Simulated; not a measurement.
## SnS (puckered monolayer (GeS type)): band edges against the vacuum level

Wanted: ionisation potential and electron affinity of SnS (puckered monolayer (GeS type)) from density functionals and G0W0.

Calculated with an electronic-structure code; density functionals and G0W0, plane waves, PAW, Coulomb interaction cut off across the vacuum.

## 1. Set-up

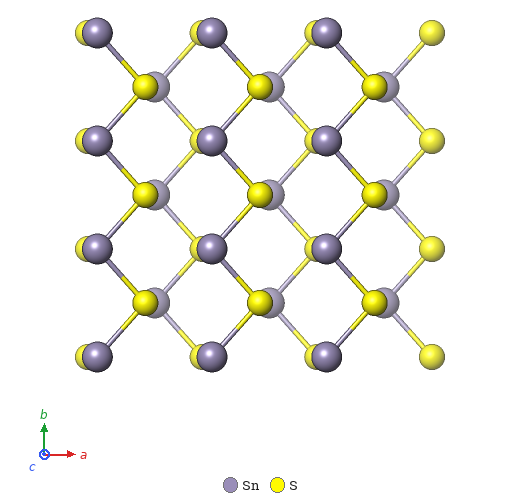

The starting structure, seen from above (tin purple, sulfur yellow). 3×3×1 cells are drawn. Some periodic images of atoms are drawn too.

The cell holds 4 atoms: 2 Sn and 2 S. Its edges and angles: a = 4.320 Å, b = 4.069 Å, c = 28.900 Å, α = 90.0°, β = 90.0°, γ = 90.0°. Vacuum lies along c.

The structure was relaxed with PBE. The runs that relaxed it are not among those shown. The Coulomb interaction is cut off across the vacuum.

## 2. PBE, 4×6×1 mesh

The cheap functional maps the bands first; the places of the edges decide which points the dearer methods must see.

This step: DFT, PBE, plane waves, PAW; PAW set soft_1.

Input file input.yaml:

```yaml
crystal:
  lattice:
    - [4.3204508104, 0.0, 0.0]
    - [0.0, 4.0691825587, 0.0]
    - [0.0, 0.0, 28.9]
  atoms:
    - { symbol: Sn, position: [0.0908277347, 0.0, 0.5493974955] }
    - { symbol: S, position: [0.5091722653, 0.5, 0.5394904104] }
    - { symbol: Sn, position: [0.5908277347, 0.5, 0.4506025045] }
    - { symbol: S, position: [0.0091722653, 0.0, 0.4605095896] }
  periodic: [true, true, false]
kpoints:
  mp_grid: { grid: [4, 6, 1] }
  band_path:
    path: [[0, 0, 0], [0.5, 0, 0], [0.5, 0.5, 0], [0, 0.5, 0], [0, 0, 0]]
    npoints: 10
hamiltonian:
  xc: pbe
  pseudopotentials: { kind: paw, paw: { folder: soft_1 } }
scf:
  occupations: { method: fermi_dirac, width: 0.02 }
  n_extra_bands: 5
output:
  eigenvalues: true
  forces: true
  stress: true
  write_density: true
  write_potential: true
  elf: true
  volumetric_format: npy
```

Started as:

```
dft run input.yaml --threads 3 --pin off --max-ram 92160MiB --backend cuda --events-out ev --progress --plain --runs-dir out --devices 1 --max-vram 13GiB
```

Numbers of over 12 decimals in the logs are rounded to 6 here.

The program printed:

```text
scf.n_extra_bands = 5 over 20 filled bands (N_el = 40.0): the run solves 25 bands
GPUs: using 1 of 1 available (devices: 1).
Engine: dft, x86_64-unknown-linux-gnu
Pseudopotentials: kind: paw
Pseudopotential: Sn, paw, valence charge 14, recommended cutoff 420 eV (normal), soft_1/Sn.paw
Pseudopotential: S, paw, valence charge 6, recommended cutoff 420 eV (normal), soft_1/S.paw
Functional definition: PBE
  parameter kappa = 0.804
  parameter beta = 0.066725
  exchange = pbe_x(kappa = kappa, mu = beta*pi^2/3)
  correlation = pbe_c(beta = beta)
device memory: the entry about to start is reckoned to put 2.8 GiB on a device that reports 47.1 GiB free (of which the cap on the GPU budget leaves the run 13.0 GiB)
GPU FFT provider: cuFFT
GPU libraries: cuBLAS 13.8.2, cuFFT 12.4.0, cuSOLVER 12.3.4
Crystal: 4 atoms, lattice volume = 508.082 Å³
Basis set: ecut = 420 eV, 9895 PW (Γ), exchange–correlation on 60×60×400 points (8 copies of the dense FFT grid, shifted against one another)
Bands: 25, of which v1, the nominal top of the filled ones, is band 20 counted from 1 (19 counted from 0)
Symmetry: 4 space group operations
Space group: Pmn21 (ITA 31), of the structure as read, at distance tolerance 8.0e-5 Å
k-points: 12 of 24 (time reversal used)
Non-local potential: Sn, projectors of the file, l = 0: 2, l = 1: 2, l = 2: 2, l = 3: 1
Non-local potential: S, projectors of the file, l = 0: 2, l = 1: 2, l = 2: 1
PAW form: soft (Blöchl's): semilocal exchange-correlation on the pseudo side does not see the compensation charge
PAW one-centre angular grid: Sn, 590 points (default); XC on 64 Gauss nodes
PAW one-centre angular grid: S, 110 points (default); XC on 64 Gauss nodes
Initial density: superposition of atomic densities (neutral atoms: chi_scale 0, normalization atom)
Initial wavefunctions: pseudopotential atomic-orbital guess
GPU buffer pool allocated for 180000 grid points (all kernels)
GPU transforms: local potential and band sums: pruned to the plane-wave sphere, on 30×27×200
Functional: x = pbe(κ = 0.804, μ = 0.219515), c = pbe(β = 0.066725)
SCF iter   1: F=—  HF=-13855.239277 eV  |F-HF|=—  |Δ(HF+E_count)|=         —  Δρ=1.67e-2  dr2=3.22e0  ethr=3.10e-3  ⟨swp⟩=17.4  Hψ=2589  notcnv=0
preconditioner: auto → Resta (q_TF=auto, 1.786 Å⁻¹)  ε∞=1.4  [insulator: Δε(μ)=2.267 eV  Ē_g=16.182 eV  σ=0.020 eV  W_gap=1.00  n_scr=52 (ndim 8)  ℏωp=10.4 eV  f_vac=0.739  D(μ)=0.00/eV (n_scr^D=0)  ε∞_Penn≈1.4  vacuum switching on, ρ_ref=1.9e-2 e/Å³]
SCF iter   2: F=—  HF=-13854.437428 eV  |F-HF|=—  |Δ(HF+E_count)|=   8.02e-1  Δρ=7.93e-3  dr2=3.83e-1  ethr=3.10e-3  ⟨swp⟩=4.2  Hψ=688  notcnv=0  defer=12
SCF iter   3: F=—  HF=-13854.360776 eV  |F-HF|=—  |Δ(HF+E_count)|=   7.67e-2  Δρ=3.41e-3  dr2=5.04e-2  ethr=9.58e-4  ⟨swp⟩=3.9  Hψ=670  notcnv=0  defer=12
SCF iter   4: F=—  HF=-13854.363946 eV  |F-HF|=—  |Δ(HF+E_count)|=   3.17e-3  Δρ=9.17e-4  dr2=8.52e-3  ethr=1.26e-4  ⟨swp⟩=3.9  Hψ=644  notcnv=0  defer=12
SCF iter   5: F=—  HF=-13854.363041 eV  |F-HF|=—  |Δ(HF+E_count)|=   9.05e-4  Δρ=3.25e-4  dr2=2.97e-4  ethr=2.13e-5  ⟨swp⟩=3.5  Hψ=668  notcnv=0  defer=12
SCF iter   6: F=—  HF=-13854.362976 eV  |F-HF|=—  |Δ(HF+E_count)|=   6.49e-5  Δρ=8.15e-5  dr2=3.26e-5  ethr=7.42e-7  ⟨swp⟩=3.2  Hψ=665  notcnv=0  defer=12
SCF iter   7: F=—  HF=-13854.363146 eV  |F-HF|=—  |Δ(HF+E_count)|=   1.69e-4  Δρ=2.15e-5  dr2=1.88e-6  ethr=8.15e-8  ⟨swp⟩=2.3  Hψ=595  notcnv=0  defer=12
SCF iter   8: F=—  HF=-13854.363146 eV  |F-HF|=—  |Δ(HF+E_count)|=   7.37e-7  Δρ=6.31e-6  dr2=1.42e-7  ethr=4.71e-9  ⟨swp⟩=3.5  Hψ=706  notcnv=0  defer=12
SCF iter   9: F=-13854.363146 eV  HF=-13854.363146 eV  |F-HF|=2.80e-9  |Δ(HF+E_count)|=   9.80e-8  Δρ=1.06e-6  dr2=5.96e-9  ethr=2.50e-10  ⟨swp⟩=26.1  Hψ=3367  notcnv=0
SCF 1 converged in 9 iterations: F = -13854.363146 eV  dr2 = 5.96e-9
[...]
device memory: the entry about to start is reckoned to put 3.5 GiB on a device that reports 46.5 GiB free (of which the cap on the GPU budget leaves the run 13.0 GiB)
NSCF: frozen V_eff on 41 k-points
SCF converged after 9 iterations
Free energy (F): -13854.363146 eV
Harris-Foulkes:  -13854.363146 eV  (|F-HF|=2.80e-9)
Internal energy: -13854.363146 eV  (E = F + TS)
E sigma→0 (E₀):  -13854.363146 eV
Fermi energy:    -3.871749 eV
--- Per-component energies (eV) ---
  E_band       = -703.296207
  E_kinetic    = 541.286874
  E_local      = -48497.119195  (includes V_loc(G=0)·N_el)
  E_nonlocal   = 359.201031
  E_hartree    = 23939.199246
  E_xc         = -427.877619
  E_vxc        = -323.081969  (∫ρ·V_xc dr)
  E_paw        = -9953.108559  (= ΣΔE_a)
  E_vpaw       = -661.983132  (= ΣTr[D̂ρ^β])
  E_aug_tail   = 0.000590  (compensation charges beyond the density's cutoff)
  E_ewald      = 20184.054487
  E_smearing   = -0.000000  (= −TS)
  E_closure    = 0.000000  (closes the sum)
  Σ components = -13854.363146   (vs F -13854.363146, Δ=0.00e0)
--- Forces (eV/Å), atoms counted from 1 ---
  atom   1  Sn    -0.00638104    -0.00000000    -0.00557285
  atom   2  S      0.00639356     0.00000000     0.00846157
  atom   3  Sn    -0.00638104    -0.00000000     0.00557285
  atom   4  S      0.00639356     0.00000000    -0.00846157
  max |Σ_I F_I| component: 2.50e-5 eV/Å
--- 2D stress c σ (N/m, compression-positive) ---
       -0.076716      -0.000000      -0.000000
       -0.000000       0.011666       0.000000
        0.000000       0.000000       0.000000
  P = ½ c Tr σ = -0.0325 N/m
--- Band table (eV; the first three rows and the last of 12) ---
  k-point 0: bands = [... 16 lower, -7.5986, -6.3421, -6.3236, -4.8028, -2.9235, -1.2378 (-1.2377°), -0.8414 (-0.8420°), -0.5446, ... 1 higher]
  k-point 1: bands = [... 16 lower, -7.3658, -6.3231, -5.8139, -4.9505, -2.7035, -1.5012 (-1.5012°), -0.9226 (-0.9226°), -0.8577, ... 1 higher]
  k-point 2: bands = [... 16 lower, -6.8552, -6.2544, -5.3143, -5.0771, -2.9147, -2.0613, -1.7551, -1.5885, ... 1 higher]
  k-point 11: bands = [... 16 lower, -7.8354, -7.8354, -6.0972, -6.0972, -1.0127, -1.0127, -0.1391, -0.1391, ... 1 higher]
  ° read free of the cell's end (the report's vacuum.weakly_bound_levels)
```

Wall time 5.4 s (1 × NVIDIA H100 80GB HBM3 (shared by 6 runs) with 3 threads of AMD EPYC 7R13 (Zen 3), shared host); peak memory 1.1 GiB; 7 s of CPU time.

In the SCF lines HF is the Harris–Foulkes energy and dr2 the Hartree energy of the density residual, in eV; the loop may stop once dr2 is under the threshold and the program's other checks hold. Hψ counts applications of the Hamiltonian.

Numbers from this step:

```
filled bands                    : 20
gap                             : 1.489 eV
valence top at                  : k = (0.400, 0.000, 0.000)
conduction bottom at            : k = (0.000, 0.400, 0.000)
least direct gap                : 1.619 eV
cell height                     : 28.90 Å
thickness between outer atoms   : 2.855 Å
ionisation potential (top face) : 4.642 eV
electron affinity (top face)    : 3.153 eV
```

The gap is indirect, with the least direct gap 0.13 eV higher.

Table of planar mean of the electrostatic potential energy by height above the sheet's middle:

| height above the sheet's middle (Å) | planar mean of the electrostatic potential energy (eV) |
| --- | --- |
| -6 | -1.5e-4 |
| -4 | -0.0337 |
| -2 | -7.31 |
| 0 | -2.31 |
| 2 | -7.31 |
| 4 | -0.0337 |
| 6 | -1.5e-4 |

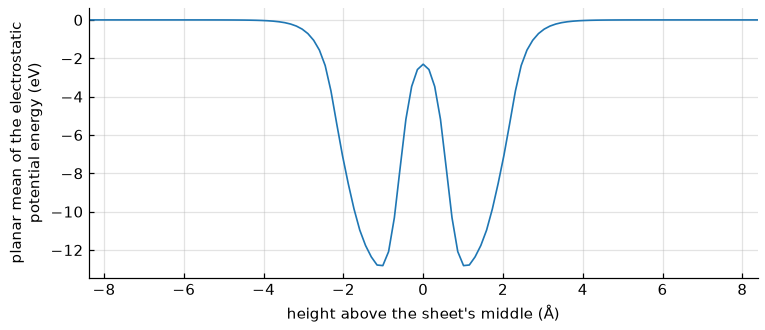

Planar mean of the electrostatic potential energy, plotted against height above the sheet's middle.

## 3. HSE06, 4×6×1 mesh

The screened hybrid is the usual rung above semilocal functionals: a quarter of exact exchange, cut off beyond a few ångström.

This step: DFT, HSE06, plane waves, PAW; PAW set soft_1.

input.yaml, as its differences from that of step 2:

```diff
@@ -14,14 +14,19 @@
   band_path:
-    path: [[0, 0, 0], [0.5, 0, 0], [0.5, 0.5, 0], [0, 0.5, 0], [0, 0, 0]]
-    npoints: 10
+    path:
+      - [0.0, 0.0, 0.0]
+      - [0.5, 0.0, 0.0]
+      - [0.5, 0.5, 0.0]
+      - [0.0, 0.5, 0.0]
+      - [0.4, 0.0, 0.0]
+      - [0.0, 0.4, 0.0]
+    npoints: 1
 hamiltonian:
-  xc: pbe
+  xc: hse06
   pseudopotentials: { kind: paw, paw: { folder: soft_1 } }
 scf:
-  occupations: { method: fermi_dirac, width: 0.02 }
+  occupations: { method: fixed }
   n_extra_bands: 5
+  convergence: { dr2_threshold: 1.0e-10 }
 output:
   eigenvalues: true
-  forces: true
-  stress: true
   write_density: true
```

The program printed:

```text
[...]
GPUs: using 1 of 1 available (devices: 1).
[...]
davidson cushion auto → on  (no smearing: the cushion is to keep the highest requested band from converging to the state above it; pin scf.eigensolver.cushion to override)
[...]
GPU FFT provider: cuFFT
GPU libraries: cuBLAS 13.8.2, cuFFT 12.4.0, cuSOLVER 12.3.4
Crystal: 4 atoms, lattice volume = 508.082 Å³
Basis set: ecut = 420 eV, 9895 PW (Γ)
Bands: 25, of which v1, the nominal top of the filled ones, is band 20 counted from 1 (19 counted from 0)
Symmetry: 4 space group operations
[...]
k-points: 12 of 24 (time reversal used)
[...]
GPU buffer pool allocated for 180000 grid points (all kernels)
[...]
iter 1 solved again at ethr=8.07e-3 eV; its pass at ethr=1.00e-1 eV (dr2=3.23e0 eV) is discarded
[...]
hybrid SCF converged: 2 outer / 13 inner (+6 warm-up), last move |dexx| = 2.51e-6 eV, tail = 3.68e-8 eV
Stability not checked: this state was not tested for a lower state beside it, because the functional holds exact exchange (a hybrid, or Hartree-Fock), whose exchange loop this test does not read (fock_operator; see scf.lower_state_search)
Free energy (F): -13863.465644 eV
Frozen-core exchange: fock
[...]
Internal energy: -13863.465644 eV  (E = F + TS)
E sigma→0 (E₀):  -13863.465644 eV
Fermi energy:    -5.279573 eV
[...]
--- Band table (eV; the first three rows and the last of 12) ---
  k-point 0: bands = [... 16 lower, -8.3935, -7.0107, -6.9895, -5.2796, -2.7060, -0.9811, -0.6399, -0.1655, ... 1 higher]
  k-point 1: bands = [... 16 lower, -8.1106, -7.0139, -6.3463, -5.4319, -2.4682, -1.1912, -0.5764, -0.5257, ... 1 higher]
  k-point 2: bands = [... 16 lower, -7.5640, -6.9521, -5.7749, -5.5072, -2.7118, -1.7836, -1.4533, -1.2942, ... 1 higher]
  k-point 11: bands = [... 16 lower, -8.6228, -8.6228, -6.7077, -6.7077, -0.6707, -0.6707, 0.2795, 0.2795, ... 1 higher]
  the weakly bound empty levels are not read free of the cell's end (exact_exchange)
```

Run time: 32 s. Hardware: 1 × NVIDIA H100 80GB HBM3 (shared by 6 runs) with 3 threads; peak memory 1.5 GiB.

This step gave:

- gap: 2.060 eV
- valence top at: k = (0.400, 0.000, 0.000)
- conduction bottom at: k = (0.000, 0.400, 0.000)
- least direct gap: 2.200 eV
- cell height: 28.90 Å
- thickness between outer atoms: 2.855 Å
- ionisation potential (top face): 5.024 eV
- electron affinity (top face): 2.963 eV
- exact-exchange fraction: 0.25

The gap stands +0.57 eV against PBE.

## 4. PBE0, 4×6×1 mesh

PBE0 differs from HSE06 by long-range exchange, so the pair shows what that tail is worth.

This step: DFT, PBE0, plane waves, PAW; PAW set soft_1.

input.yaml, as its differences from that of step 3:

```diff
@@ -23,3 +23,3 @@
 hamiltonian:
-  xc: hse06
+  xc: pbe0
   pseudopotentials: { kind: paw, paw: { folder: soft_1 } }
@@ -28,8 +28,3 @@
   n_extra_bands: 5
-  convergence: { dr2_threshold: 1.0e-10 }
 output:
   eigenvalues: true
-  write_density: true
-  write_potential: true
-  elf: true
-  volumetric_format: npy
```

The program printed:

```text
[...]
GPUs: using 1 of 1 available (devices: 1).
[...]
GPU FFT provider: cuFFT
GPU libraries: cuBLAS 13.8.2, cuFFT 12.4.0, cuSOLVER 12.3.4
Crystal: 4 atoms, lattice volume = 508.082 Å³
Basis set: ecut = 420 eV, 9895 PW (Γ)
Bands: 25, of which v1, the nominal top of the filled ones, is band 20 counted from 1 (19 counted from 0)
Symmetry: 4 space group operations
[...]
k-points: 12 of 24 (time reversal used)
[...]
k-point 0: bands = [... 16 lower, -8.7855, -7.3864, -7.3756, -5.6429, -2.3654, -0.6348, -0.3698, 0.1879, ... 1 higher]
  k-point 1: bands = [... 16 lower, -8.5051, -7.3887, -6.7102, -5.7963, -2.1254, -0.8430, -0.2439, -0.1672, ... 1 higher]
  k-point 2: bands = [... 16 lower, -7.9460, -7.3180, -6.1377, -5.8433, -2.3951, -1.4354, -1.1134, -0.9452, ... 1 higher]
  k-point 11: bands = [... 16 lower, -9.0272, -9.0272, -7.0867, -7.0867, -0.3123, -0.3123, 0.6591, 0.6591, ... 1 higher]
  the weakly bound empty levels are not read free of the cell's end (exact_exchange)
[key lines of the parts left out:]
Free energy (F): -13862.342148 eV
Fermi energy:    -5.635344 eV
```

Run time: 28 s. Hardware: 1 × NVIDIA H100 80GB HBM3 (shared by 6 runs) with 3 threads; peak memory 1.4 GiB.

This step gave:

- gap: 2.654 eV
- valence top at: k = (0.400, 0.000, 0.000)
- conduction bottom at: k = (0.000, 0.400, 0.000)
- least direct gap: 2.767 eV
- ionisation potential (top face): 5.316 eV
- electron affinity (top face): 2.662 eV

The gap stands +1.16 eV against PBE.

## 5. G0W0@PBE, 238 bands, 6×6×1 mesh

Now the one-shot GW correction: screening in the RPA, then the self-energy of the levels asked for. This step takes PAW set soft_1 files.

This step: G0W0 on PBE, plane waves, PAW; PAW set soft_1.

Input file input.yaml:

```yaml
crystal:
  lattice:
    - [4.3204508104, 0.0, 0.0]
    - [0.0, 4.0691825587, 0.0]
    - [0.0, 0.0, 28.9]
  atoms:
    - { symbol: Sn, position: [0.0908277347, 0.0, 0.5493974955] }
    - { symbol: S, position: [0.5091722653, 0.5, 0.5394904104] }
    - { symbol: Sn, position: [0.5908277347, 0.5, 0.4506025045] }
    - { symbol: S, position: [0.0091722653, 0.0, 0.4605095896] }
  periodic: [true, true, false]
kpoints:
  mp_grid: { grid: [6, 6, 1] }
hamiltonian:
  xc: pbe
  pseudopotentials: { kind: paw, paw: { folder: soft_1 } }
scf:
  occupations: { method: fixed }
gw:
  n_empty_bands: 218
  ecut_chi: 33.0
  qp_bands: [v2, c2]
  qp_kpoints: band_edges
  screening: { model: contour_deformation }
```

The program printed:

```text
GPUs: using 1 of 1 available (devices: 1).
[...]
GPU FFT provider: cuFFT
GPU libraries: cuBLAS 13.8.2, cuFFT 12.4.0, cuSOLVER 12.3.4
Crystal: 4 atoms, lattice volume = 508.082 Å³
Basis set: ecut = 420 eV, 9895 PW (Γ)
Bands: 24, of which v1, the nominal top of the filled ones, is band 20 counted from 1 (19 counted from 0)
Symmetry: 4 space group operations
[...]
k-points: 16 of 36 (time reversal used)
[...]
1    22     -1.5020    -7.8500    -3.3278   -11.9870  0.7376    -0.6671    -0.6928  root
[...]
13    19     -5.2514   -15.8519     1.6120   -14.0890  0.7302    -5.4030    -5.4024  root
    13    20     -5.2514   -15.8519     1.6120   -14.0890  0.7302    -5.4030    -5.4024  root
    13    21     -2.3352    -7.8033    -2.9921   -11.5300  0.7554    -1.5834    -1.6005  root
    13    22     -2.3352    -7.8033    -2.9921   -11.5300  0.7554    -1.5834    -1.6005  root
[key lines of the parts left out:]
SCF converged after 8 iterations
Free energy (F): -13854.356238 eV
Fermi energy:    -4.764331 eV
```

It took 22 s on 1 × NVIDIA H100 80GB HBM3 (shared by 6 runs) with 3 threads; peak memory 1.9 GiB.

Numbers from this step:

* bands summed: 238
* plane waves in the screening matrix: 205
* G0W0 gap on the mesh: 2.433 eV
* k of the valence top: 0.3333, 0, 0
* k of the conduction bottom: 0, 0, 0
* starting gap on the mesh: 1.840 eV
* least direct G0W0 gap on the computed points: 2.566 eV

The gap on the mesh goes from 1.84 eV to 2.43 eV, a correction of +0.59 eV. Between the two edge states, bare exchange in place of the xc potential would open the gap by 4.84 eV, and correlation takes back 4.25 eV. The start differs from the 1.49 eV found before because this mesh misses an edge.

(Continued in part 2 of 2.)

[Paths, hosts, dates, memory and timing lines, banners, echoed tables and standing remarks are left out of the program output.]

[Logs are printed without paths, hosts, clocks, repeated set-up lines and the standing remarks that a program may print on its own settings, such as how far it seeks lower states.]

[Runs of the session that timed out or met a known fault of the program may be left out.]

[Cells called generated may have been cut or substituted from an entry of the Crystallography Open Database or the Materials Project.]

[Hosts, paths, dates, database ids (printed as entryN), source tags and the programs' standing remarks are cut or masked in the printed files.]
